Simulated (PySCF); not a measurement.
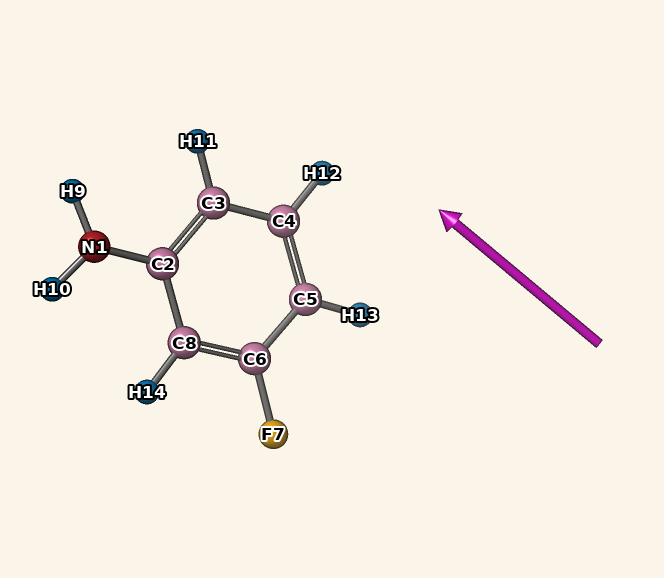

The arrow beside the molecule shows the direction of the dipole moment, from the negative to the positive end (its length means nothing). The geometry was computed by an optimisation with PBE0-D3(BJ)/def2-SVP. No frequency run is at hand to confirm it as a minimum. Properties computed with LC-wPBE/pcSseg-1, gas phase (PySCF 2.14.0).

> Estimate the dipole moment.

2.81 D; it points from the side of F7, H13 to the side of H9 (the outermost atoms at the two ends).

The LC-wPBE/pcSseg-1 NMR shielding run behind this (14 atoms in its input) took 28 s (wall time) on one thread (processor not recorded).
